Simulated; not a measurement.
# Calculations on Zr4Al3N3O8

Part 1: Relaxation

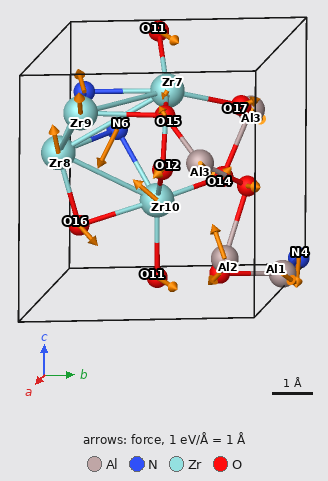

Starting geometry of an amorphous cell of composition Zr4Al3N3O8 (coarse preliminary run) with the computed forces as orange arrows. The picture is a ball-and-stick view of the cell of the calculation (origin shifted), seen slightly off an axis.

Case: the quenched liquid.

Method: DFT PBE, scalar-relativistic, plane waves, PAW.

Input
```yaml
crystal:
  lattice:
    - [6.066081, -0.097633, -0.081412]
    - [-0.097633, 6.097538, 0.196432]
    - [-0.081412, 0.196432, 6.396164]
  atoms:
    - { symbol: Al, position: [0.5966094726, 0.8026679999, 0.05257487] }
    - { symbol: Al, position: [0.064085458, 0.657056442, 0.218228338] }
    - { symbol: Al, position: [0.2256600768, 0.5847105795, 0.6420800806] }
    - { symbol: "N", position: [0.2631838265, 0.798945038, 0.0437249759] }
    - { symbol: "N", position: [0.8129364556, 0.0032966567, 0.8530422215] }
    - { symbol: "N", position: [0.3764342515, 0.0498841273, 0.6044176641] }
    - { symbol: Zr, position: [0.7218494571, 0.3357904479, 0.830850061] }
    - { symbol: Zr, position: [0.6921426662, 0.8686997233, 0.5814166027] }
    - { symbol: Zr, position: [0.1786463003, 0.0664053048, 0.8448270601] }
    - { symbol: Zr, position: [0.4679446143, 0.2402138665, 0.3332790037] }
    - { symbol: O, position: [0.42651016, 0.2342161129, 0.010542425] }
    - { symbol: O, position: [0.7248558005, 0.3180069153, 0.5116200078] }
    - { symbol: O, position: [0.7896083205, 0.57707082, 0.1008283926] }
    - { symbol: O, position: [0.2459854422, 0.4713966959, 0.3765235662] }
    - { symbol: O, position: [0.0598829524, 0.3990172692, 0.8026478636] }
    - { symbol: O, position: [0.6581049226, 0.950456146, 0.2782794712] }
    - { symbol: O, position: [0.5149351648, 0.6051106392, 0.7206305427] }
    - { symbol: O, position: [0.9922276558, 0.7365137464, 0.4958006098] }
  symmetry: { detect: false }
basis:
  ecutwfc: 420
kpoints:
  mp_grid: { grid: [2, 2, 1], shift: [0.5, 0.5, 0.0] }
hamiltonian:
  xc: pbe
scf:
  occupations: { method: gaussian, width: 0.1 }
  lower_state_search: "off"
output:
  forces: true
  stress: true
  eigenvalues: true
relax:
  adjacent_minimum: "off"
  f_tol: 0.04
  max_steps: 70
  cell: { stress_tol: 0.3 }
```

Launched with:
```bash
dft run input.yaml --threads 2 --pin off --max-ram 5120MiB --backend cpu --events-out ev --progress --plain --runs-dir out
```

Question: What follows when this structure is relaxed?

Answer: It isn't relaxed: the largest force vector, on Al3, is 1.51 eV/Å. The final displacements have little in common with the starting forces (cosine between the two patterns 0.14). O12 moves most relative to the cell: 0.76 Å along [−1 3 0]. Largest moves by element: O 0.76 Å, N 0.54 Å, Al 0.45 Å, Zr 0.39 Å. The volume changes by −6.5 %, with a 6.067 → 5.860 Å (−3.4 %), b 6.101 → 6.026 Å (−1.2 %), c 6.400 → 6.360 Å (−0.6 %), α 86.4° → 96.3°, β 91.5° → 96.5°, γ 91.9° → 94.3°. Among the contacts that change: Zr8–O12 3.430 → 2.212 Å, N4–Zr10 3.538 → 2.430 Å, Zr9–O18 3.256 → 2.309 Å, N6–Zr7 3.075 → 2.343 Å. New near contacts form: Al1–O17 (2.54 → 1.96 Å), N4–Zr10 (3.54 → 2.43 Å), N6–Zr7 (3.07 → 2.34 Å), Zr8–O12 (3.43 → 2.21 Å). Among the angles between lasting bonds that change: O17–Al3–O18 144.0° → 105.4°, Zr7–O12–Zr10 125.2° → 101.1°, O15–Al3–O18 97.9° → 121.3°. After 21 accepted moves (25 points after the start) the energy has fallen by 110 meV per atom. The largest force component left free by the constraints goes from 1.4 to 0.035 eV/Å. Pressure: −0.71 GPa at the start and 0.03 GPa at the end. The line search rejected the trial steps at points 10, 18 of the run, counted from 0. The SCF was repeated twice at an unchanged geometry on a basis and grid sized afresh for the cell, which shifted the energy by 2.1 meV per atom at most.

Limits of the set-up: the periodic images lie only 6.1 Å apart, so the values are limited by the cell's size.

Part 2: Dynamics

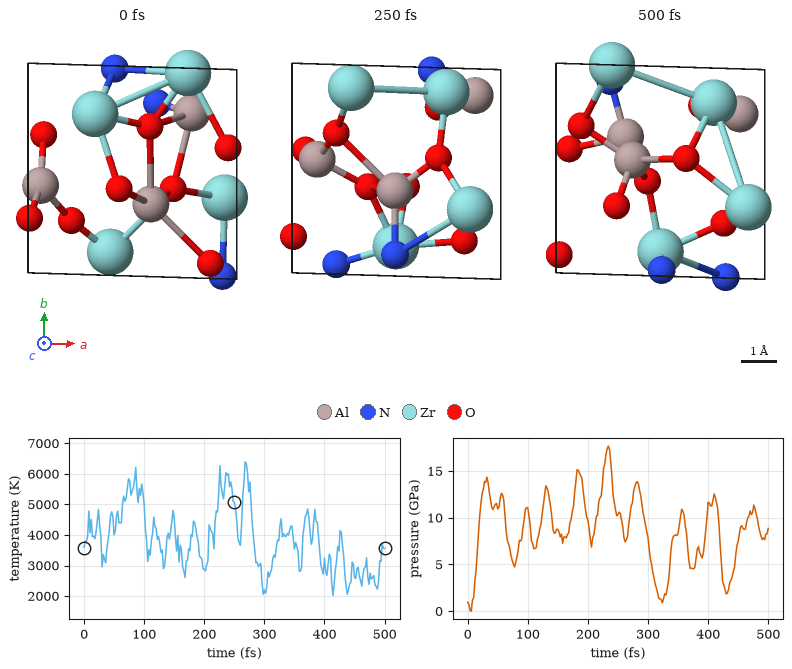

Molecular dynamics of an amorphous cell of composition Zr$_{4}$Al$_{3}$N$_{3}$O$_{8}$ (18 atoms in the cell), 500 fs long. Frames and the history of the run. A ball-and-stick model of the simulation cell, seen along the c axis. Atoms that leave the cell re-enter on the other side. Bonds to atoms that aren't drawn are left out.

These are results of an electronic-structure code, DFT PBE, scalar-relativistic, plane waves, PAW, not measurements. Settings: plane-wave cutoff 420 eV; k-point mesh 1 × 1 × 1; Fermi-Dirac smearing 0.328 eV; volume 1.05 times that of the reference cell; set temperature 3800 K; time step 2 fs.

> What do the frames and curves show?

Root-mean-square distances from the starting positions over the second half, with the common drift of all atoms taken out: Al 1.82 Å, O 1.78 Å, N 1.67 Å, Zr 1.04 Å. That is a large part of the typical shortest distance between atoms in the first frame, about 2.0 Å and still growing: the atoms leave their places as in a liquid. Over the second half the temperature averages 3471 K (spread ±947 K). The potential energy still changes at the end, so equilibrium isn't shown. The potential energy in the second half lies on average 566 meV per atom below the first frame. The mean pressure there is 7.7 GPa.

Limits of the set-up: the periodic images lie only 6.1 Å apart, so the values are limited by the cell's size.

Cost: 4.1 min on 2 threads of Arm Neoverse V1, on a shared host, peak memory 0.41 GiB.

Part 3: Dynamics

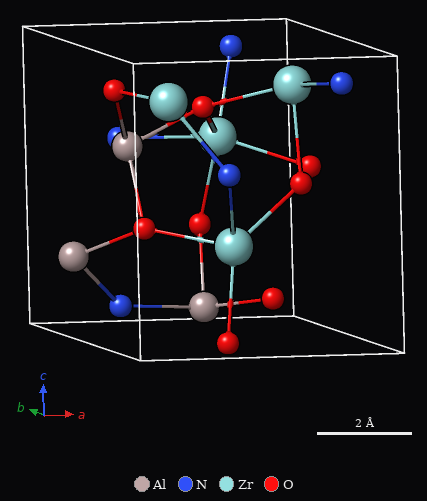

Starting frame of a dynamics run of an amorphous cell of composition Zr4Al3N3O8 (18 atoms in the cell). It starts from the last geometry of an earlier run, with fresh velocities. Style: ball-and-stick. Shown: the simulation cell, slightly off an axis. Bonds to atoms that aren't drawn are left out.

The calculation used DFT PBE, scalar-relativistic, plane waves, PAW.

The input:
```yaml
crystal:
  lattice:
    - [6.066081, -0.097633, -0.081412]
    - [-0.097633, 6.097538, 0.196432]
    - [-0.081412, 0.196432, 6.396164]
  atoms:
    - { symbol: Al, position: [0.5848420294, 0.8174540976, 0.0633133853] }
    - { symbol: Al, position: [0.0260002289, 0.6492961101, 0.2686126327] }
    - { symbol: Al, position: [0.2146594875, 0.5879871758, 0.6423937025] }
    - { symbol: "N", position: [0.2504886475, 0.7720971559, 0.0814042761] }
    - { symbol: "N", position: [0.7872849897, 0.9995568606, 0.9137257948] }
    - { symbol: "N", position: [0.3543797425, 0.0028663699, 0.6149891546] }
    - { symbol: Zr, position: [0.7431579136, 0.3429173751, 0.8675707152] }
    - { symbol: Zr, position: [0.6736555593, 0.8692878549, 0.6291225588] }
    - { symbol: Zr, position: [0.1564191619, 0.0634618479, 0.8593483873] }
    - { symbol: Zr, position: [0.460415528, 0.231111947, 0.3443218063] }
    - { symbol: O, position: [0.4097115732, 0.1849677398, 0.0252349082] }
    - { symbol: O, position: [0.7422212189, 0.2836404666, 0.5419238806] }
    - { symbol: O, position: [0.7493239491, 0.5822712574, 0.1173412426] }
    - { symbol: O, position: [0.2079083983, 0.4365465789, 0.3848110153] }
    - { symbol: O, position: [0.0764772221, 0.3626304198, 0.8623797645] }
    - { symbol: O, position: [0.6439743195, 0.9785983106, 0.3208569062] }
    - { symbol: O, position: [0.5044555154, 0.5893984314, 0.7679466392] }
    - { symbol: O, position: [0.9523390914, 0.703757249, 0.5420357819] }
  symmetry: { detect: false }
basis:
  ecutwfc: 420
  xc_grid: 1
kpoints:
  mp_grid: { grid: [1, 1, 1], shift: [0.0, 0.0, 0.0] }
hamiltonian:
  xc: pbe
scf:
  occupations: { method: fermi_dirac, width: 0.05 }
  lower_state_search: "off"
  convergence: { dr2_threshold: 1.0e-05 }
output:
  forces: true
  stress: true
md:
  timestep: 2.0
  n_steps: 250
  ensemble: nvt_langevin
  friction: 0.03
  temperature: 300.0
  initial_velocities: maxwell_boltzmann
  seed: 7410
```

Run as
```bash
dft run input.yaml --threads 2 --pin off --max-ram 5120MiB --backend cpu --events-out ev --progress --plain --runs-dir out
```

> Predict how the run goes.

The mean temperature in the second half is 259 K (standard deviation 53 K). The potential energy in the second half lies on average 159 meV per atom below the first frame. The first frame is far from relaxed (forces up to 6.0 eV/Å), so much of the motion is the structure settling. The mean pressure there is −0.5 GPa. Root-mean-square distances from the starting positions over the second half, with the common drift of all atoms taken out: O 0.24 Å, Al 0.20 Å, N 0.18 Å, Zr 0.17 Å. That is small against the typical shortest distance between atoms in the first frame, about 1.9 Å: the atoms vibrate about their sites and the arrangement holds.

Along the run (each row but the first and the last is the mean over the interval that it begins):

```csv
time (fs),potential energy (meV/atom),T (K),p (GPa)
0.0,0.0,283,-1.9
82.0,-154.8,314,-0.6
164.0,-154.8,264,-0.5
246.0,-164.0,239,-0.2
328.0,-152.5,308,-0.4
410.0,-160.9,225,-0.7
492.0,-171.1,250,-1.4
```

The paths of the atoms, magnified 2 times:

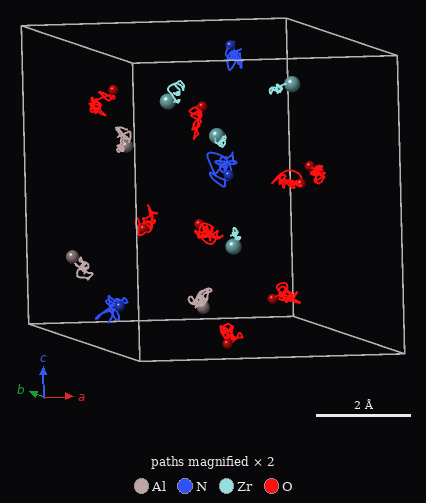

Limits of the set-up: the periodic images lie only 6.1 Å apart, so the values are limited by the cell's size.
